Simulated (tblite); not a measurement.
## Saddle-point search, with input and output: C$_{3}$H$_{6}$N$_{2}$OSi

The run: saddle-point search of C$_{3}$H$_{6}$N$_{2}$OSi. Method and program: GFN2-xTB saddle search (eigenvector following) and harmonic vibrations, gas phase (tblite 0.8.0).

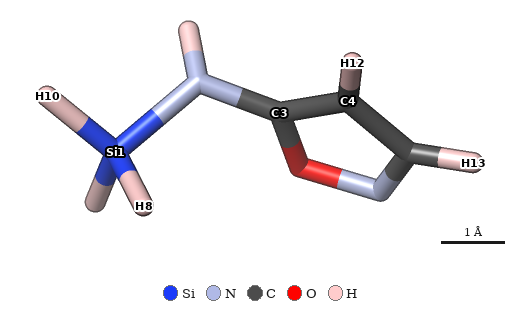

*The starting structure (stick view, seen at a tilt; atoms are numbered from 1 in the order of the input).*

### Input
```
{"job": {"xc": "GFN2-xTB", "basis": "xTB", "kind": "saddle"}, "charge": 0, "multiplicity": 1}
Si    -2.062634     0.916985    -0.175615
N     -1.099831    -0.527891    -0.055458
C      0.257702    -0.423767     0.165419
C      1.329200    -0.789262    -0.603202
C      2.438251    -0.342620     0.144775
N      2.059090     0.236556     1.249399
O      0.705958     0.195280     1.277665
H     -1.321115     1.755834    -1.112738
H     -2.275412     1.614969     1.094823
H     -3.314169     0.407881    -0.728574
H     -1.514654    -1.337369     0.382929
H      1.317652    -1.284201    -1.549683
H      3.479964    -0.422395    -0.089739
```

The first line tells a small driver script what to run in tblite; the rest is the geometry in Å.

Launch command:
```bash
OMP_NUM_THREADS=1 python <driver script> task.json out
```

### Log
```
step      E/eV     max force
  0    -574.24071   0.0465
  1    -574.23983   0.1033
  2    -574.24044   0.0265
  3    -574.23999   0.0486
  4    -574.24063   0.0466
  5    -574.24107   0.0299
  6    -574.24122   0.0033
lowest wavenumbers (cm-1): -136.3 106.9 123.5 253.0 342.3 430.5
```

### Trajectory as extended XYZ (Å, eV, eV/Å), 7 frames, from step=0 to step=6
```
13
Properties=species:S:1:pos:R:3:forces:R:3 step=0 energy=-574.24071
Si   -2.0626    0.9170   -0.1756   -0.0060   0.0020  -0.0050
N    -1.0998   -0.5279   -0.0555    0.0010   0.0080  -0.0070
C     0.2577   -0.4238    0.1654    0.0070   0.0060   0.0030
C     1.3292   -0.7893   -0.6032    0.0140  -0.0020   0.0240
C     2.4383   -0.3426    0.1448   -0.0370   0.0110   0.0260
N     2.0591    0.2366    1.2494    0.0130  -0.0140  -0.0230
O     0.7060    0.1953    1.2777    0.0020   0.0160  -0.0040
H    -1.3211    1.7558   -1.1127   -0.0080   0.0180   0.0040
H    -2.2754    1.6150    1.0948    0.0030  -0.0010  -0.0060
H    -3.3142    0.4079   -0.7286   -0.0150  -0.0080   0.0260
H    -1.5147   -1.3374    0.3829    0.0060  -0.0090  -0.0380
H     1.3177   -1.2842   -1.5497   -0.0020  -0.0220   0.0020
H     3.4800   -0.4224   -0.0897    0.0220  -0.0050  -0.0040
13
Properties=species:S:1:pos:R:3:forces:R:3 step=1 energy=-574.23983
Si   -2.0654    0.9149   -0.1961   -0.0320   0.0210  -0.0170
N    -1.0966   -0.5261   -0.0654    0.0010  -0.0200   0.0240
C     0.2605   -0.4222    0.1649    0.0130   0.0120   0.0200
C     1.3342   -0.7545   -0.6158    0.0140   0.0180   0.0430
C     2.4414   -0.3483    0.1592   -0.0400   0.0230   0.0490
N     2.0593    0.1770    1.2905    0.0100  -0.0460  -0.0920
O     0.7058    0.1406    1.3102   -0.0130  -0.0240  -0.0570
H    -1.3699    1.7259   -1.1948   -0.0270  -0.0200   0.0290
H    -2.2206    1.6617    1.0573    0.0070  -0.0180  -0.0360
H    -3.3444    0.3793   -0.6618    0.0430   0.0210   0.0290
H    -1.5131   -1.3161    0.4087    0.0140   0.0230  -0.0290
H     1.3244   -1.2097   -1.5832    0.0020   0.0110   0.0350
H     3.4844   -0.4225   -0.0737    0.0060  -0.0010   0.0020
13
Properties=species:S:1:pos:R:3:forces:R:3 step=2 energy=-574.24044
Si   -2.0680    0.9170   -0.1850    0.0050  -0.0050   0.0030
N    -1.0961   -0.5208   -0.0549    0.0010   0.0140  -0.0140
C     0.2615   -0.4189    0.1680    0.0010   0.0010  -0.0030
C     1.3316   -0.7748   -0.6068    0.0060  -0.0070   0.0030
C     2.4425   -0.3492    0.1501   -0.0080   0.0000   0.0010
N     2.0660    0.2087    1.2657    0.0000   0.0070   0.0080
O     0.7124    0.1749    1.2927    0.0020   0.0170   0.0090
H    -1.3468    1.7495   -1.1427   -0.0010   0.0140  -0.0070
H    -2.2682    1.6346    1.0758    0.0040   0.0060   0.0100
H    -3.3253    0.3894   -0.7051   -0.0190  -0.0080   0.0120
H    -1.5107   -1.3268    0.3897   -0.0020  -0.0160  -0.0210
H     1.3168   -1.2532   -1.5616    0.0010  -0.0180  -0.0030
H     3.4842   -0.4303   -0.0859    0.0090  -0.0030   0.0010
13
Properties=species:S:1:pos:R:3:forces:R:3 step=3 energy=-574.23999
Si   -2.0681    0.9152   -0.1967   -0.0130   0.0100  -0.0060
N    -1.0951   -0.5222   -0.0611    0.0000  -0.0130   0.0110
C     0.2623   -0.4195    0.1672    0.0050   0.0060   0.0080
C     1.3340   -0.7541   -0.6149    0.0060   0.0080   0.0210
C     2.4432   -0.3509    0.1577   -0.0180   0.0110   0.0250
N     2.0642    0.1747    1.2889    0.0050  -0.0200  -0.0440
O     0.7106    0.1417    1.3111   -0.0080  -0.0100  -0.0290
H    -1.3712    1.7300   -1.1893   -0.0140  -0.0090   0.0100
H    -2.2347    1.6604    1.0547    0.0070  -0.0060  -0.0130
H    -3.3413    0.3755   -0.6685    0.0150   0.0090   0.0160
H    -1.5109   -1.3139    0.4098    0.0080   0.0120  -0.0210
H     1.3213   -1.2094   -1.5817    0.0020   0.0030   0.0170
H     3.4857   -0.4275   -0.0772    0.0030   0.0000   0.0030
13
Properties=species:S:1:pos:R:3:forces:R:3 step=4 energy=-574.24063
Si   -2.0658    0.9140   -0.2036   -0.0230   0.0240  -0.0100
N    -1.0957   -0.5263   -0.0706    0.0040   0.0000   0.0020
C     0.2608   -0.4229    0.1639    0.0070   0.0030   0.0030
C     1.3372   -0.7389   -0.6194   -0.0010   0.0060   0.0120
C     2.4417   -0.3495    0.1668   -0.0100   0.0090   0.0150
N     2.0560    0.1516    1.3065    0.0040  -0.0140  -0.0260
O     0.7022    0.1155    1.3212   -0.0010  -0.0100  -0.0200
H    -1.3959    1.7071   -1.2336   -0.0230  -0.0210   0.0270
H    -2.1864    1.6843    1.0394    0.0050  -0.0180  -0.0350
H    -3.3576    0.3717   -0.6220    0.0390   0.0180   0.0180
H    -1.5129   -1.3108    0.4104    0.0000  -0.0020  -0.0020
H     1.3307   -1.1758   -1.5948    0.0010   0.0060   0.0150
H     3.4856   -0.4199   -0.0639   -0.0010   0.0010   0.0020
13
Properties=species:S:1:pos:R:3:forces:R:3 step=5 energy=-574.24107
Si   -2.0653    0.9146   -0.2039   -0.0130   0.0120  -0.0070
N    -1.0953   -0.5267   -0.0791    0.0060   0.0180  -0.0120
C     0.2603   -0.4236    0.1600    0.0020  -0.0010  -0.0020
C     1.3402   -0.7355   -0.6193    0.0020  -0.0020  -0.0050
C     2.4411   -0.3491    0.1730    0.0040  -0.0030  -0.0100
N     2.0503    0.1466    1.3125   -0.0070   0.0050   0.0130
O     0.6964    0.1098    1.3209    0.0020   0.0050   0.0110
H    -1.4156    1.6978   -1.2533   -0.0140  -0.0120   0.0170
H    -2.1577    1.6945    1.0343    0.0020  -0.0100  -0.0200
H    -3.3660    0.3729   -0.5908    0.0260   0.0110   0.0100
H    -1.5128   -1.3147    0.3946   -0.0090  -0.0190   0.0090
H     1.3384   -1.1684   -1.5959    0.0010  -0.0030  -0.0060
H     3.4862   -0.4180   -0.0531   -0.0010   0.0000   0.0000
13
Properties=species:S:1:pos:R:3:forces:R:3 step=6 energy=-574.24122
Si   -2.0650    0.9151   -0.2044   -0.0010   0.0010  -0.0010
N    -1.0949   -0.5265   -0.0850    0.0000   0.0000   0.0000
C     0.2602   -0.4239    0.1578    0.0000   0.0000   0.0000
C     1.3424   -0.7329   -0.6197    0.0000   0.0000   0.0000
C     2.4409   -0.3492    0.1774    0.0000   0.0000   0.0000
N     2.0466    0.1423    1.3178    0.0000   0.0000  -0.0010
O     0.6928    0.1054    1.3221    0.0000   0.0000   0.0000
H    -1.4312    1.6915   -1.2670   -0.0020  -0.0010   0.0020
H    -2.1385    1.7025    1.0290    0.0000  -0.0010  -0.0020
H    -3.3706    0.3730   -0.5684    0.0030   0.0010   0.0010
H    -1.5129   -1.3176    0.3843    0.0000   0.0000   0.0000
H     1.3436   -1.1625   -1.5979    0.0000   0.0000   0.0000
H     3.4866   -0.4173   -0.0459    0.0000   0.0000   0.0000
```

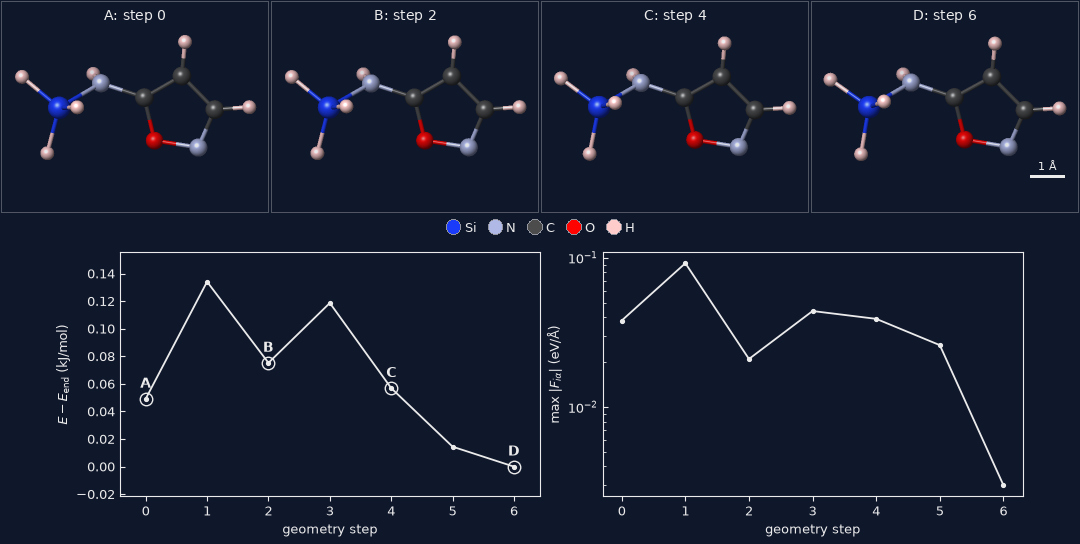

*Frames of the saddle-point search (ball-and-stick view, seen on its broad side) above the curves, on which the letters mark them (steps are counted from 0).*

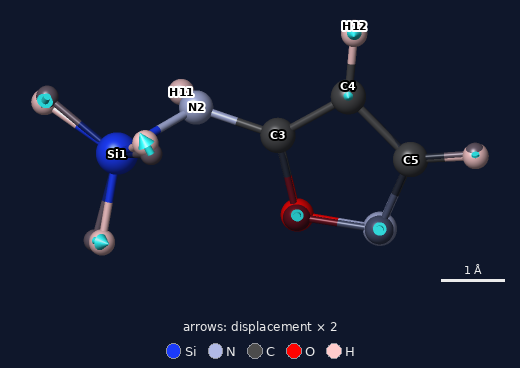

*Start (faint) and end (solid) with the displacements as teal arrows, magnified 2 times (ball-and-stick view, seen on its broad side). The two geometries are laid on each other by the best rigid fit.*

After 6 geometry steps the energy has fallen by 0.05 kJ/mol. Largest force component: 0.038 eV/Å at the start, 0.003 eV/Å at the end. H8 moves most after the best rigid fit: 0.20 Å. By element the largest moves are H 0.20 Å, N 0.12 Å, O 0.10 Å, C 0.06 Å, Si 0.03 Å. (Atoms are counted from 1 in the order of the input.)

### Results in brief

- outcome: converged
- total energy: −574.2412 eV
- point group: C1
- hardware: 1 CPU thread, shared host
- wall time: 1.8 s
- peak memory: 0.19 GiB

Hardware used: one thread of Arm Neoverse V2. The machine was shared with other jobs.
